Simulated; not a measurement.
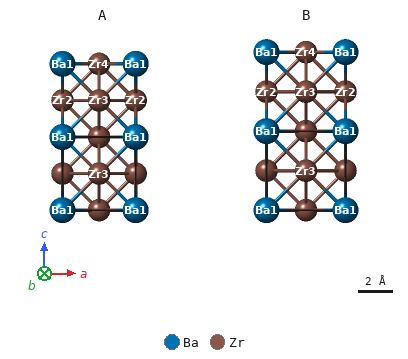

Two geometries of solid BaZr3 (built on the Cu3Au (L1_2)_221 type) (coarse preliminary run), drawn at one scale. One is the start of a relaxation, the other its converged end. The picture is a ball-and-stick view of the cell of the calculation, repeated 1 × 1 × 2 with one cell outlined, seen along the b axis.

The calculation used an electronic-structure code, DFT PBE, scalar-relativistic, plane waves, PAW. Settings: plane-wave cutoff 420 eV; k-point mesh 4 × 4 × 4; occupations gaussian; smearing width 0.1 eV; no spin polarisation; cell and atoms relaxed; force threshold 0.04 eV/Å; at most 70 steps.

Which one is relaxed?

Structure B is the relaxed one. Case: Cu3Au (L1_2) type (Pm-3m, No. 221). The atoms keep their places relative to the cell (all moves are under 0.005 Å). Cell: a = b = c 4.387 → 4.738 Å (+8.0 %). Volume +26.0 %. Near-neighbour distances that change, for instance: Ba1–Zr2 3.102 → 3.350 Å, Zr2–Zr3 3.102 → 3.350 Å. The space group stays Pm-3m (No. 221). After 3 accepted moves (4 points after the start) the energy has fallen by 292 meV per atom. All forces vanish by symmetry, so only the cell relaxes. The pressure goes from 20.10 to 0.18 GPa. At 1 point the geometry stayed and the basis and grid were re-selected for the new cell (energy shift of 0.8 meV per atom at most each time). Cost: 5.6 s on 1 thread of INTEL(R) XEON(R) PLATINUM 8581C CPU @ 2.30GHz (Emerald Rapids) (shared host), peak memory 0.44 GiB.
